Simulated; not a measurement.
# blue phosphorene 3 layers: electron bands in an electric field

Blue phosphorene 3 layers, a = 3.249 Å in the plane. Calculated with the PBE functional (a plane-wave cutoff of 420 eV and 18 × 18 × 1 k-points). The field stands at right angles to the layer. Each panel has its zero at its own valence-band top.

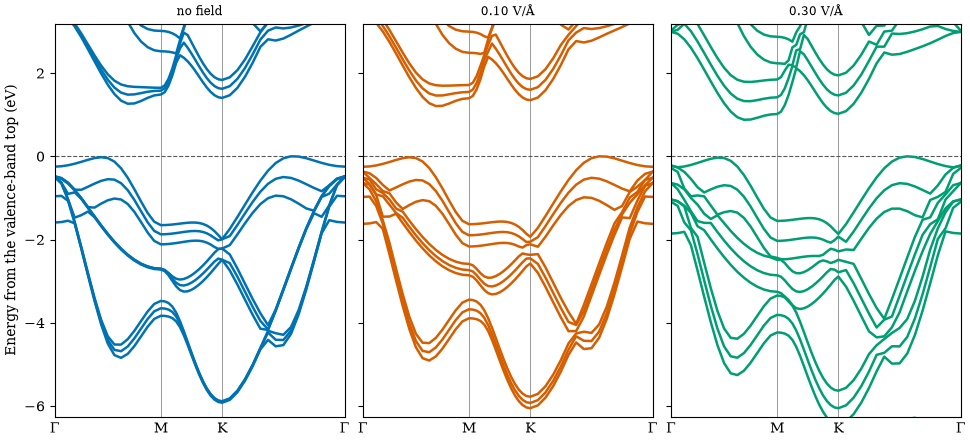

| field | gap on the path (eV) | smallest vertical gap (eV) | valence top | conduction bottom |
| --- | --- | --- | --- | --- |
| no field | 1.26 | 1.62 | between Γ and K (about 44 % of the way from Γ) | between M and Γ (about 31 % of the way from M) |
| 0.10 V/Å | 1.21 | 1.55 | between Γ and K (about 44 % of the way from Γ) | between M and Γ (about 31 % of the way from M) |
| 0.30 V/Å | 0.88 | 1.18 | between Γ and K (about 44 % of the way from Γ) | between M and Γ (about 31 % of the way from M) |

The gap on this path is largest with no field, 1.26 eV, and smallest with 0.30 V/Å, 0.88 eV. Gaps from PBE tend to fall short of measured ones, often by a third or more.

Run times and hardware (PBE-D3(BJ), P, 6 atoms, k-mesh 18×18×1, cutoff 420 eV), all on 2 threads of AMD EPYC (Zen 3), shared host:

| run | runs | wall time |
| --- | --- | --- |
| SCF, bands and DOS | 1 | 37 s |
| SCF and bands | 2 | 39 to 44 s each |
